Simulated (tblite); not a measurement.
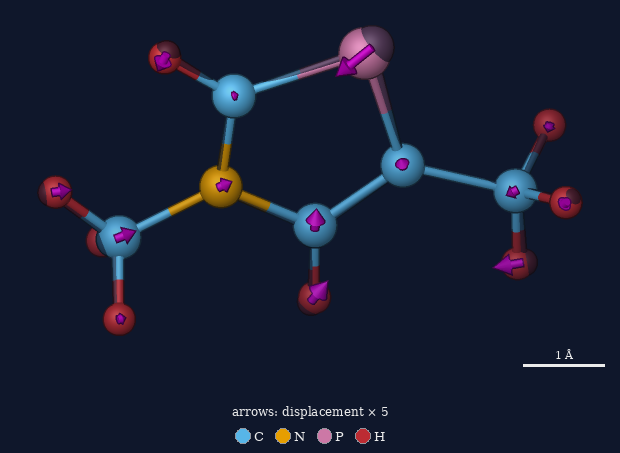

This is a relaxation of C5H8NP. The starting structure is drawn faded, the final one solid; purple arrows show the displacements, magnified 5 times. The two geometries are superimposed by the best rigid fit.

A ball-and-stick model, seen at a tilt.

These are results of tblite 0.8.0, GFN2-xTB geometry optimisation, gas phase, not measurements. 

Question: Describe the change and its energy.

Answer: After 31 geometry steps the energy has fallen by 49.6 kJ/mol. The largest move after the best rigid fit is that of the P atom, 0.12 Å. By element the largest moves are P 0.12 Å, H 0.08 Å, C 0.06 Å, N 0.04 Å. Among the contacts that change: C–P 1.846 → 1.716 Å, C–P 1.863 → 1.773 Å, C–N 1.405 → 1.357 Å, C–C 1.392 → 1.364 Å. Among the angles between lasting bonds that change: C–C–P 119.2° → 124.7°, P–C–H 121.2° → 126.5°, C–P–C 83.2° → 88.3°.
